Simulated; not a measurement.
# Bands of In₂S₃ along high-symmetry lines

A single layer of In₂S₃ with a hexagonal cell, 6.4 Å from its lowest to its highest nuclei; a = 3.928 Å in the plane. The plot shows bands calculated with the PBE functional and spin–orbit coupling (a plane-wave cutoff of 420 eV and 6 × 6 × 1 k-points). Dots are the computed points. Zero is the top of the valence band.

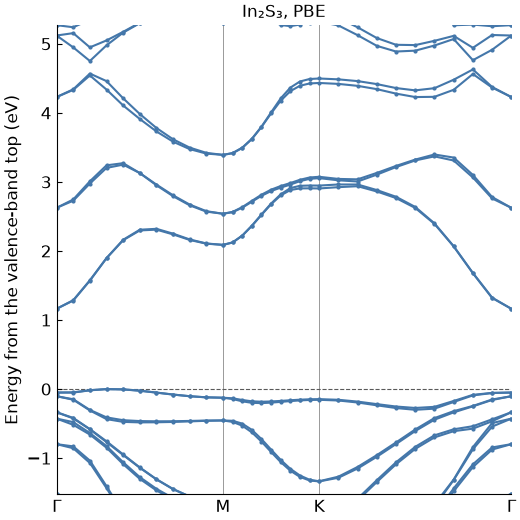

On the lines shown, the highest filled state is between Γ and M (about 30 % of the way from Γ), the lowest empty one at Γ. That makes an indirect gap of 1.16 eV. Vertical transitions start at 1.21 eV, at Γ. PBE as a rule gives too small a gap, so the measured one is probably larger.

| point | highest filled (eV) | lowest empty (eV) | difference (eV) |
| --- | --- | --- | --- |
| Γ | −0.05 | 1.16 | 1.21 |
| M | −0.13 | 2.09 | 2.21 |
| K | −0.15 | 2.90 | 3.05 |

Run time: 52 s on 4 threads of Arm Neoverse V2, shared host (SCF and bands, PBE, spin-orbit, In2S3, 5 atoms, k-mesh 6×6×1, cutoff 420 eV).
